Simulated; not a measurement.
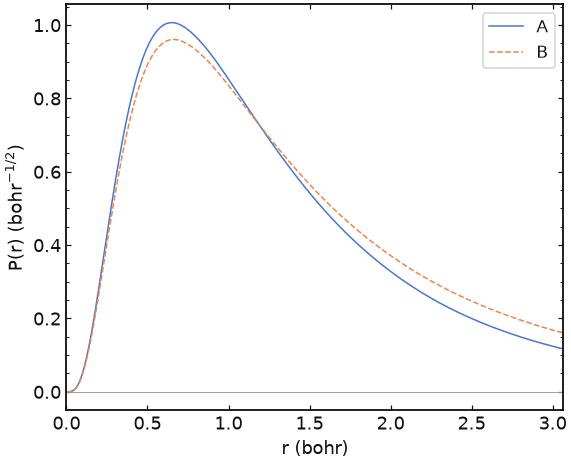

The neutral neodymium atom was computed in two configurations: [Xe] 4f3 5d1 6s2 (high spin); [Xe] 4f4 6s1 6p1 (high spin). Theory: scalar-relativistic Kohn-Sham, SCAN, spin-polarised, spherical densities, finite nucleus (computed with the in-house radial solver).

The plot shows P(r) = r R(r) of the 4f up orbital in both runs (large components where relativistic).

Q: Assign A and B.

Answer: A is [Xe] 4f3 5d1 6s2 (high spin) (⟨r⟩ = 0.994 bohr, eigenvalue −7.89 eV); B is [Xe] 4f4 6s1 6p1 (high spin) (⟨r⟩ = 1.10 bohr, eigenvalue −3.61 eV). The orbital is smaller where the other electrons screen the nucleus less.

Run times: of two timed runs behind this, the shorter took 0.4 s of wall time and the longer 0.43 s, on one thread (processor not recorded).
